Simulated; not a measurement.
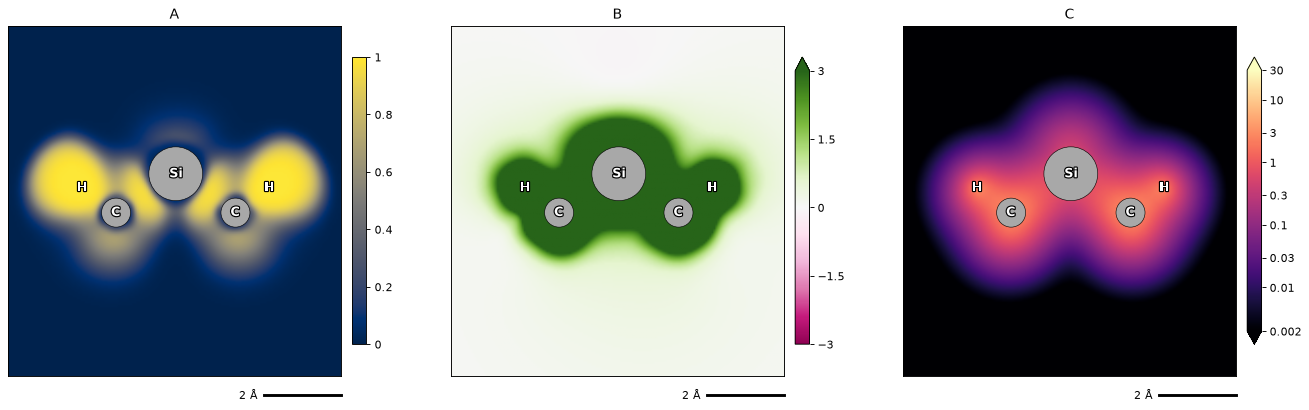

C₂H₇FSi···H₂···HF: 3 fields on the plane of atoms Si1, C4 and H14, with unlabelled colour scales. Grey discs cover the atomic cores.

The product side of a reaction path; geometry: PBE0-D4/def2-TZVP.

Computed with an electronic-structure code, RKS PBE0-D4/def2-TZVPP.

| atom | x (Å) | y (Å) | z (Å) |
| --- | --- | --- | --- |
| Si | -0.4450 | 0.3064 | -1.1271 |
| H | 0.6764 | -0.9691 | 2.8967 |
| C | -1.7992 | -0.1977 | 0.0303 |
| C | 1.0315 | -0.8089 | -1.0823 |
| H | -0.9503 | 0.4993 | -2.5100 |
| H | 1.0954 | 1.9468 | 0.7089 |
| F | 0.0633 | 1.7877 | -0.6580 |
| H | 0.9407 | -0.3015 | 2.6874 |
| F | 1.6204 | 1.7983 | 1.4648 |
| H | -2.6205 | 0.5221 | 0.0135 |
| H | -2.2001 | -1.1735 | -0.2580 |
| H | -1.4268 | -0.2740 | 1.0548 |
| H | 0.7557 | -1.8185 | -1.3991 |
| H | 1.8167 | -0.4486 | -1.7507 |
| H | 1.4419 | -0.8685 | -0.0712 |

### The panels show electron density, electron localisation function and electrostatic potential in some order. Assign them.

Panel A: electron localisation function. Panel B: electrostatic potential (strongly positive close to the atoms and fading to about zero outside). Panel C: electron density. From the grid: C–Si (1.85 Å): the density is about 1 e/Å³ at the midpoint; the ELF peaks at about 0.95 between the atoms; localised, covalent bonding.

A run of the PBE0-D4/def2-TZVPP calculation behind this (15 atoms in its input) took 3.4 s on 8 threads of Arm Neoverse N1. The command was `dft run in.yaml --threads 8 --pin off --events-out ev --progress --plain --max-ram 19148MiB`. The host was shared, and the program was a development build.
